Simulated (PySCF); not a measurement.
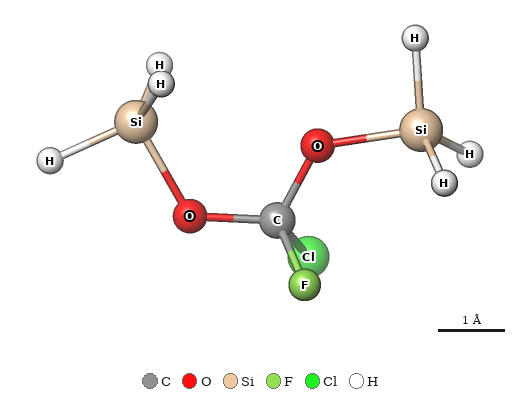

*The starting structure (ball-and-stick view, seen at a tilt).*

## Run report: CH6ClFO2Si2, geometry relaxation

System: CH6ClFO2Si2, SMILES FC(Cl)(O[SiH3])O[SiH3].
Method: PBE0-D3(BJ)/def2-SVP geometry optimisation, gas phase (PySCF 2.14.0).

The input:
```
{"job": {"xc": "PBE0", "basis": "def2-SVP", "d3": "d3bj", "grid": 2, "kind": "geom", "shake": 0.01}, "charge": 0, "multiplicity": 1}
C      0.072076    -0.325179     0.930482
O     -1.251600    -0.171327     1.082558
Si    -2.278482     0.152873    -0.201336
O      0.522967     0.025389    -0.280858
Si     2.067625     0.243797    -0.753672
F      0.692742     0.445452     1.882969
Cl     0.527753    -2.013349     1.317582
H     -1.908473     1.463002    -0.766096
H     -2.127463    -0.899203    -1.168544
H     -3.490538     0.121313     0.590719
H      2.787538    -1.006893    -0.569293
H      1.777243     0.616453    -2.111947
H      2.618820     1.330301     0.054840
```

The first line tells a small driver script what to run in PySCF; the rest is the geometry in Å.

Hardware: 1 CPU thread, shared host.

Launched with:
```bash
OMP_NUM_THREADS=1 python <driver script> task.json out
```

Output:
```
step   0  E = -1330.00337985  max force = 0.049110
step   1  E = -1330.01647860  max force = 0.005361
step   2  E = -1330.01668929  max force = 0.003134
step   3  E = -1330.01673762  max force = 0.001050
step   4  E = -1330.01676721  max force = 0.001192
step   5  E = -1330.01680418  max force = 0.001696
step   6  E = -1330.01683299  max force = 0.001921
step   7  E = -1330.01686516  max force = 0.001618
step   8  E = -1330.01689238  max force = 0.000663
step   9  E = -1330.01691619  max force = 0.000872
step  10  E = -1330.01694112  max force = 0.001501
step  11  E = -1330.01696008  max force = 0.001429
step  12  E = -1330.01697108  max force = 0.000772
step  13  E = -1330.01697870  max force = 0.000479
step  14  E = -1330.01698830  max force = 0.000897
step  15  E = -1330.01700617  max force = 0.002134
step  16  E = -1330.01701647  max force = 0.001846
step  17  E = -1330.01702982  max force = 0.000464
step  18  E = -1330.01703226  max force = 0.000354
optimisation converged
```

Trajectory as extended XYZ (Å, eV, eV/Å), 8 of the 19 frames kept, from step=0 to step=18:
```
13
Properties=species:S:1:pos:R:3:forces:R:3 step=0 energy=-36191.23538
C     0.0721   -0.3252    0.9305   -0.1550   0.5586   1.3010
O    -1.2516   -0.1713    1.0826    1.1545  -0.1778   0.1404
Si   -2.2785    0.1529   -0.2013    0.3242   0.5534   0.4444
O     0.5230    0.0254   -0.2809   -2.5254  -0.3824   0.6798
Si    2.0676    0.2438   -0.7537    1.1745   0.3627  -0.0836
F     0.6927    0.4455    1.8830   -0.1034  -0.2567  -0.3499
Cl    0.5278   -2.0133    1.3176    0.1490  -0.4826   0.0228
H    -1.9085    1.4630   -0.7661   -0.2104   0.2874  -0.2205
H    -2.1275   -0.8992   -1.1685   -0.1378  -0.7271  -0.8225
H    -3.4905    0.1213    0.5907   -0.9680   0.1184  -0.0996
H     2.7875   -1.0069   -0.5693    0.4984  -0.4854  -0.0658
H     1.7772    0.6165   -2.1120    0.3518   0.2582  -1.0700
H     2.6188    1.3303    0.0548    0.4475   0.3734   0.1234
13
Properties=species:S:1:pos:R:3:forces:R:3 step=3 energy=-36191.59886
C     0.0718   -0.3232    1.0095    0.0388  -0.0540  -0.0011
O    -1.2450   -0.1679    1.1483    0.0054   0.0204   0.0245
Si   -2.2905    0.1476   -0.1570   -0.0227  -0.0256  -0.0238
O     0.4814    0.0568   -0.2222   -0.0063   0.0366   0.0163
Si    2.0818    0.2646   -0.7661    0.0105  -0.0072  -0.0481
F     0.7157    0.3914    1.9550   -0.0121  -0.0147   0.0067
Cl    0.5329   -2.0618    1.3095   -0.0129   0.0266  -0.0021
H    -2.0081    1.4814   -0.7519   -0.0018   0.0048  -0.0016
H    -2.1745   -0.9294   -1.1782    0.0014   0.0164   0.0098
H    -3.6316    0.1343    0.4799   -0.0029  -0.0026  -0.0048
H     2.8307   -1.0117   -0.6247   -0.0028   0.0056   0.0068
H     1.9067    0.6409   -2.1922    0.0089  -0.0052   0.0155
H     2.7398    1.3567   -0.0007   -0.0034  -0.0011   0.0018
13
Properties=species:S:1:pos:R:3:forces:R:3 step=5 energy=-36191.60067
C     0.0720   -0.3102    1.0125   -0.0744   0.0859   0.0472
O    -1.2460   -0.1411    1.1541    0.0872   0.0076   0.0096
Si   -2.2921    0.1442   -0.1561   -0.0466  -0.0064  -0.0449
O     0.4873    0.1079   -0.2046    0.0076  -0.0089   0.0058
Si    2.0882    0.2662   -0.7638    0.0132   0.0045  -0.0014
F     0.7180    0.3674    1.9836   -0.0120  -0.0305  -0.0254
Cl    0.5060   -2.0585    1.2601    0.0155  -0.0532  -0.0053
H    -2.0410    1.4802   -0.7612    0.0035   0.0030   0.0140
H    -2.1451   -0.9320   -1.1733    0.0063  -0.0032   0.0064
H    -3.6376    0.1012    0.4705    0.0042   0.0011   0.0011
H     2.8009   -1.0300   -0.6219   -0.0031  -0.0055  -0.0053
H     1.9150    0.6472   -2.1877    0.0045  -0.0014  -0.0016
H     2.7853    1.3371   -0.0029   -0.0057   0.0069  -0.0002
13
Properties=species:S:1:pos:R:3:forces:R:3 step=8 energy=-36191.60307
C     0.0661   -0.2905    1.0037    0.0028   0.0112  -0.0341
O    -1.2419   -0.0769    1.1525   -0.0091   0.0244  -0.0031
Si   -2.3079    0.1403   -0.1573    0.0185  -0.0065   0.0220
O     0.5081    0.1812   -0.1838   -0.0103  -0.0224  -0.0152
Si    2.1132    0.2788   -0.7452   -0.0089   0.0082   0.0260
F     0.7327    0.2923    2.0166    0.0067   0.0058   0.0166
Cl    0.4264   -2.0768    1.1365    0.0005  -0.0165   0.0016
H    -2.0945    1.4681   -0.7928   -0.0011  -0.0019  -0.0037
H    -2.1237   -0.9605   -1.1409    0.0002  -0.0022  -0.0059
H    -3.6484    0.0750    0.4771   -0.0012  -0.0013  -0.0007
H     2.7815   -1.0392   -0.5895    0.0020   0.0011   0.0011
H     1.9591    0.6508   -2.1736   -0.0036   0.0029  -0.0037
H     2.8403    1.3369    0.0060    0.0033  -0.0028  -0.0008
13
Properties=species:S:1:pos:R:3:forces:R:3 step=10 energy=-36191.60440
C     0.0631   -0.2860    0.9817    0.0581  -0.0772  -0.0149
O    -1.2339   -0.0315    1.1446   -0.0388   0.0198   0.0080
Si   -2.3215    0.1363   -0.1542    0.0016  -0.0081   0.0052
O     0.5177    0.1939   -0.1961   -0.0266  -0.0025  -0.0025
Si    2.1327    0.2921   -0.7257    0.0153   0.0117  -0.0155
F     0.7548    0.2457    2.0056    0.0056   0.0069   0.0126
Cl    0.3638   -2.0938    1.0677   -0.0123   0.0486   0.0011
H    -2.1207    1.4431   -0.8352   -0.0014  -0.0004  -0.0068
H    -2.1420   -0.9966   -1.1022   -0.0002   0.0059   0.0011
H    -3.6529    0.0874    0.5002   -0.0019  -0.0008  -0.0022
H     2.8026   -1.0220   -0.5443   -0.0011   0.0013   0.0056
H     2.0055    0.6506   -2.1609    0.0011  -0.0024   0.0071
H     2.8419    1.3605    0.0281    0.0006  -0.0027   0.0011
13
Properties=species:S:1:pos:R:3:forces:R:3 step=13 energy=-36191.60542
C     0.0651   -0.3014    0.9561   -0.0246   0.0056   0.0111
O    -1.2234   -0.0070    1.1368    0.0160  -0.0120   0.0001
Si   -2.3331    0.1368   -0.1456   -0.0012   0.0058  -0.0062
O     0.5220    0.1798   -0.2198    0.0106   0.0154  -0.0047
Si    2.1478    0.3095   -0.7115   -0.0035  -0.0064   0.0059
F     0.7822    0.1980    1.9807    0.0006   0.0007  -0.0048
Cl    0.3110   -2.1135    1.0168    0.0022  -0.0082  -0.0003
H    -2.1370    1.4249   -0.8635    0.0002   0.0002   0.0033
H    -2.1734   -1.0175   -1.0705   -0.0003  -0.0031   0.0010
H    -3.6551    0.1115    0.5292    0.0008   0.0001   0.0012
H     2.8461   -0.9796   -0.4666    0.0004  -0.0001   0.0004
H     2.0509    0.6191   -2.1596    0.0012  -0.0021  -0.0034
H     2.8080    1.4190    0.0270   -0.0022   0.0042  -0.0034
13
Properties=species:S:1:pos:R:3:forces:R:3 step=15 energy=-36191.60617
C     0.0691   -0.3387    0.9373   -0.0494   0.1097  -0.0294
O    -1.2149   -0.0316    1.1356    0.0235  -0.0249  -0.0098
Si   -2.3359    0.1494   -0.1327    0.0143   0.0108   0.0124
O     0.5184    0.1525   -0.2391    0.0141   0.0046   0.0144
Si    2.1479    0.3262   -0.7073   -0.0226  -0.0201   0.0219
F     0.8031    0.1464    1.9586    0.0044  -0.0066   0.0006
Cl    0.2974   -2.1469    0.9750    0.0149  -0.0733   0.0040
H    -2.1361    1.4519   -0.8233    0.0013  -0.0019   0.0005
H    -2.1956   -0.9858   -1.0834   -0.0021  -0.0055  -0.0043
H    -3.6514    0.1213    0.5546    0.0002  -0.0003   0.0014
H     2.9003   -0.9014   -0.3376    0.0031   0.0035   0.0000
H     2.0782    0.5096   -2.1780   -0.0018   0.0016  -0.0092
H     2.7307    1.5266   -0.0505    0.0000   0.0026  -0.0023
13
Properties=species:S:1:pos:R:3:forces:R:3 step=18 energy=-36191.60688
C     0.0701   -0.3529    0.9318    0.0182   0.0007  -0.0137
O    -1.2139   -0.0602    1.1378   -0.0114  -0.0021   0.0024
Si   -2.3343    0.1585   -0.1249   -0.0013   0.0006   0.0021
O     0.5144    0.1567   -0.2376   -0.0128  -0.0035   0.0142
Si    2.1425    0.3308   -0.7077    0.0093   0.0000  -0.0088
F     0.8052    0.1192    1.9583   -0.0016  -0.0013   0.0023
Cl    0.3123   -2.1661    0.9427   -0.0006   0.0030  -0.0003
H    -2.1293    1.4781   -0.7801    0.0007  -0.0003  -0.0022
H    -2.2005   -0.9525   -1.1053    0.0000   0.0017   0.0000
H    -3.6488    0.1168    0.5635    0.0002   0.0011   0.0001
H     2.9144   -0.8609   -0.2688   -0.0005   0.0006   0.0006
H     2.0808    0.4363   -2.1872    0.0002   0.0005   0.0019
H     2.6983    1.5758   -0.1133   -0.0005  -0.0010   0.0015
```

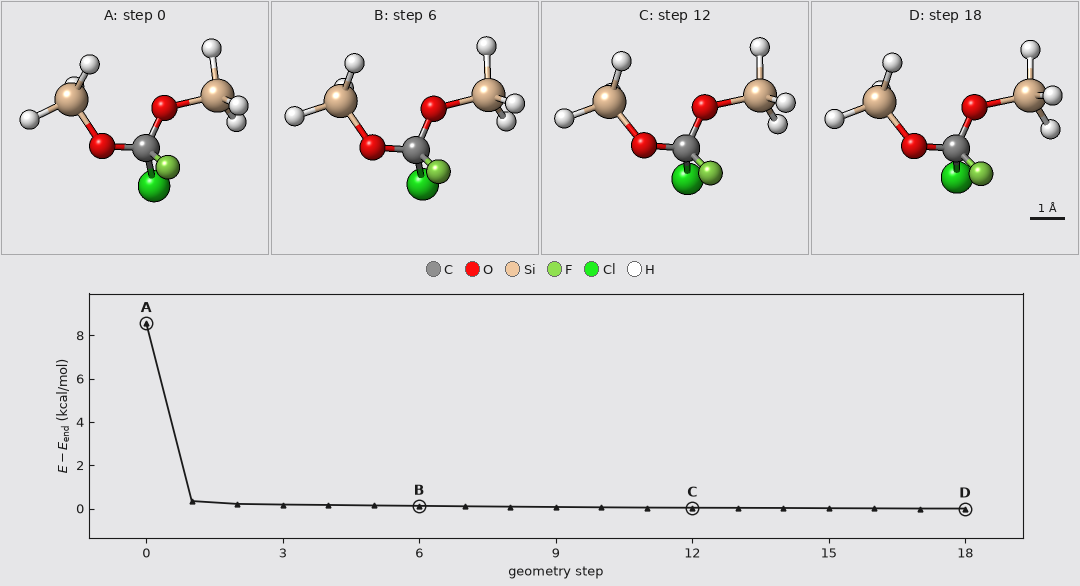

*Frames of the relaxation (ball-and-stick view, seen on its broad side) above the curves, on which the letters mark them (steps are counted from 0).*

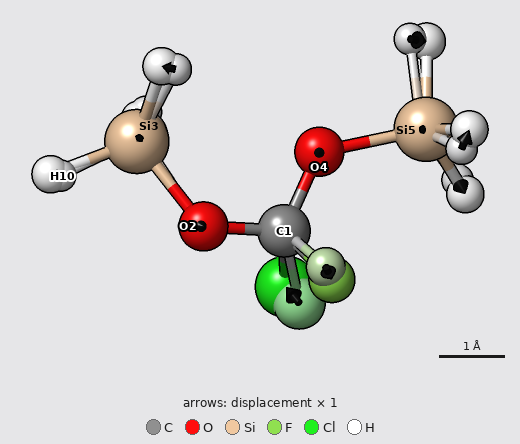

*Start (faint) and end (solid) with the displacements as black arrows, at true length (ball-and-stick view, seen on its broad side). The two geometries are laid on each other by the best rigid fit.*

Cl7 moves most after the best rigid fit: 0.41 Å. By element the largest moves are Cl 0.41 Å, H 0.38 Å, F 0.32 Å, O 0.16 Å, Si 0.11 Å, C 0.01 Å. Distances before and after: O4–Si5 1.630 → 1.704 Å, Si3–H9 1.437 → 1.488 Å, Si5–H12 1.438 → 1.485 Å, C1–Cl7 1.791 → 1.829 Å. Among the angles that change: O2–Si3–H10 95.1° → 103.6°, O4–Si5–H12 96.7° → 104.0°, H8–Si3–H10 116.0° → 110.6°. The energy falls by 8.57 kcal/mol in 18 geometry steps. The largest force component goes from 2.5 to 0.018 eV/Å. (Atoms are counted from 1 in the order of the input.)

Summary:

```csv
quantity,value
outcome,converged
total energy,−1330.017032 hartree
dipole moment,2.40 D
point group,C1
wall time,2.5 min
peak memory,0.74 GiB
```

Hardware: one thread of Intel Xeon 6975P-C. The machine was shared with other jobs.
